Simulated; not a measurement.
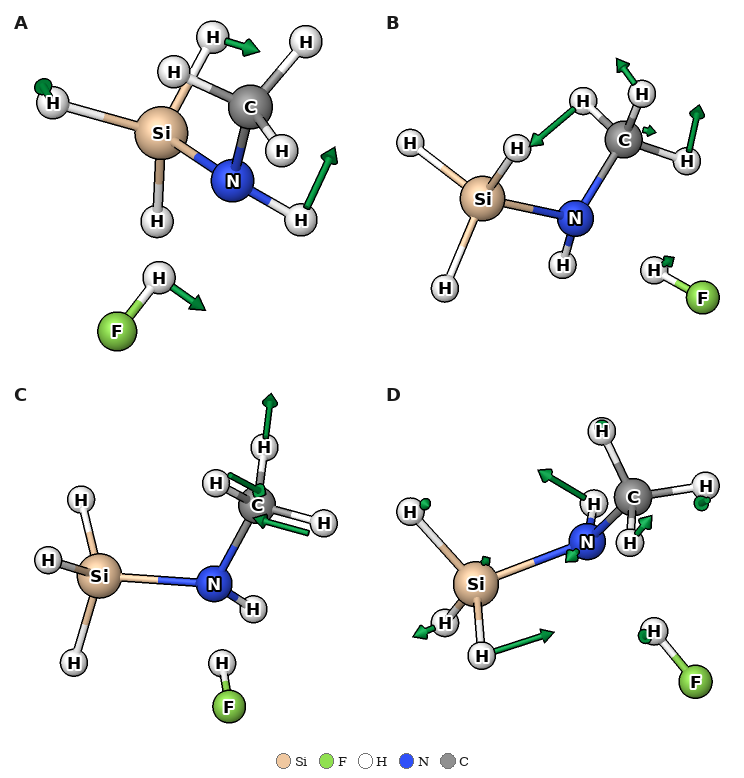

4 normal modes of one molecule or complex, as arrows. Harmonic vibrations computed with RKS PBE0-D4/def2-TZVP at a stationary point of the same level.

Match the panels to the wavenumbers 602 cm⁻¹, 788 cm⁻¹, 1159 cm⁻¹, 3106 cm⁻¹.

A: 602 cm⁻¹
B: 1159 cm⁻¹, H–C–N bending
C: 3106 cm⁻¹, out-of-phase stretching of 3 C–H bonds
D: 788 cm⁻¹

The PBE0-D4/def2-TZVP vibrational analysis behind this (12 atoms in its input) took 99 s (wall time) on 4 threads of Arm Neoverse V2. The host was shared with other jobs. The program was a development build.
